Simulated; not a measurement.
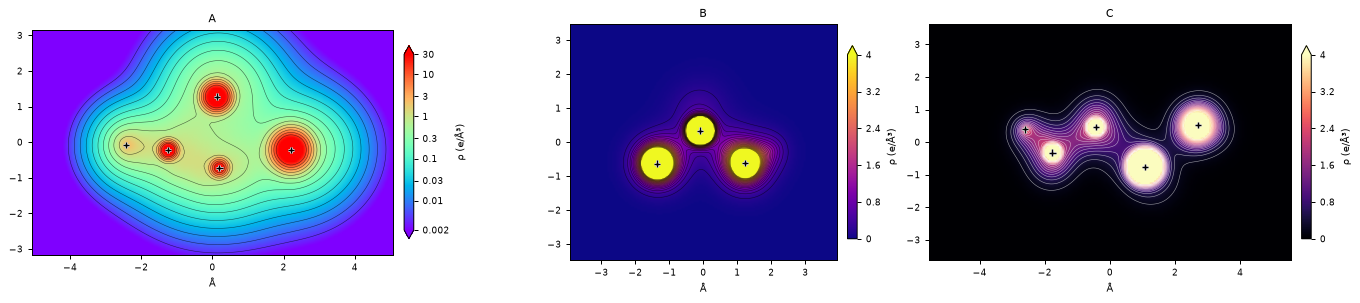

The total electron density of 3 systems, each on a plane through atoms (crosses mark nuclei in the plane).

The calculation used isolated molecule in a Gaussian basis; Kohn-Sham density functional theory, functional PBE0.

System 1: B₂GaH₂Si (charge −1, triplet), the plane of atoms B1, Si4 and Ga3. Geometry: PBE0-D3(BJ)/def2-SVPD.

```yaml
atoms:
  - { symbol: B, position_ang: [-1.6414, -2.5237, 0.6118] }
  - { symbol: B, position_ang: [-1.5800, -1.5122, -0.5308] }
  - { symbol: Ga, position_ang: [-1.7408, 0.4961, -1.0686] }
  - { symbol: Si, position_ang: [-1.5829, -0.5994, 1.2586] }
  - { symbol: H, position_ang: [-1.6542, -3.4890, 1.3267] }
  - { symbol: H, position_ang: [-0.4984, 1.3922, -1.5576] }
```

System 2: F₂H₂NOSi (SMILES [NH][Si](O)(F)F) (doublet), the plane of atoms F1, Si5 and O4. Geometry: B3LYP/6-31G*.

| atom | x (Å) | y (Å) | z (Å) |
| --- | --- | --- | --- |
| F | 1.7903 | -0.0002 | -1.8722 |
| F | 3.1357 | 1.3895 | -0.1894 |
| N | 0.8441 | 0.3536 | 0.7590 |
| O | 0.8157 | 2.3026 | -1.1837 |
| Si | 1.6515 | 1.0077 | -0.6422 |
| H | 0.7885 | -0.6696 | 0.8074 |
| H | 0.3704 | 2.8285 | -0.5044 |

System 3: C₂H₉GeO (SMILES C[CH2][GeH2][OH2+]) (charge +1), the plane of atoms C2, C1 and H7. Geometry: B3LYP/6-31G*.

| atom | x (Å) | y (Å) | z (Å) |
| --- | --- | --- | --- |
| C | 0.8271 | 1.0145 | -2.0410 |
| C | -0.6554 | 1.1595 | -1.6365 |
| Ge | -1.4903 | -0.5939 | -1.4600 |
| O | -3.3944 | -0.1358 | -0.8161 |
| H | 0.9467 | 0.5194 | -3.0102 |
| H | 1.4079 | 0.4642 | -1.2937 |
| H | 1.2692 | 2.0122 | -2.1278 |
| H | -1.2167 | 1.7266 | -2.3862 |
| H | -0.7599 | 1.6676 | -0.6728 |
| H | -1.1520 | -1.4727 | -0.2439 |
| H | -1.8580 | -1.3932 | -2.7235 |
| H | -4.0807 | 0.1036 | -1.4683 |
| H | -3.8013 | -0.7112 | -0.1400 |

### Match each panel to its system.

Panel A is system 1, B₂GaH₂Si: the plane holds B, Ga, Si and H. B–B (1.53 Å): ρ is about 1.2 e/Å³ halfway. Panel B is system 2, F₂H₂NOSi: the plane holds F, O and Si. Si–F (1.60 Å): ρ at the midpoint is about 1.2 e/Å³. Panel C is system 3, C₂H₉GeO: the plane holds C, Ge, O and H. C–C (1.54 Å): ρ at the midpoint is about 1.6 e/Å³.

Cost: 3 timed runs behind this (inputs of 6 to 13 atoms) took 5.7 to 12 s of wall time each, on 1 to 2 threads of Intel Xeon 6975P-C (Granite Rapids). Launch command of the longest: `dft run input.yaml --threads 1 --pin off --max-ram 2610MiB --events-out events.jsonl --progress --plain --runs-dir runs`. The hosts were shared, and the program was a development build.
